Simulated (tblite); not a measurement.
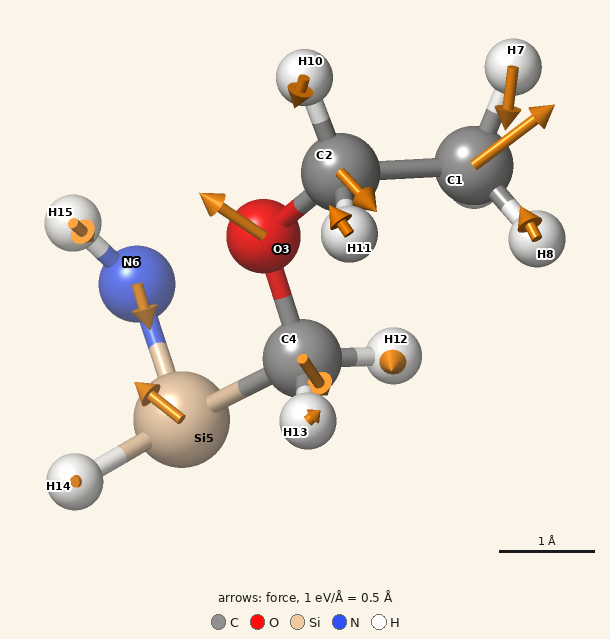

Starting geometry of C$_{3}$H$_{10}$NOSi (multiplicity 2) with the computed forces as orange arrows. Style: ball-and-stick. Shown from a free direction.

Method: tblite, GFN2-xTB geometry optimisation, gas phase. 

Is this structure relaxed? If not, where do the atoms go?

Answer. It isn't relaxed: the largest force vector, on a C atom, is 2.16 eV/Å. The final displacements have little in common with the starting forces (cosine between the two patterns 0.29). The largest move after the best rigid fit is that of an H atom, 1.15 Å. By element the largest moves are H 1.15 Å, N 0.51 Å, Si 0.32 Å, C 0.23 Å, O 0.07 Å. Some distances before and after: C–H 1.138 → 1.087 Å, C–O 1.380 → 1.420 Å, N–Si 1.759 → 1.720 Å, C–H 1.114 → 1.088 Å. Bond angles that change, for instance: O–C–H 113.3° → 104.8°, Si–C–H 104.7° → 112.8°, H–N–H 118.5° → 110.5°. Among other motions, groups turn about N–Si by about 45°, C–C by about 40°, C–Si by about 25°. Over 117 geometry steps the energy falls by 60.0 kJ/mol. The run took 0.69 s on 1 thread of Arm Neoverse V1 (shared host).
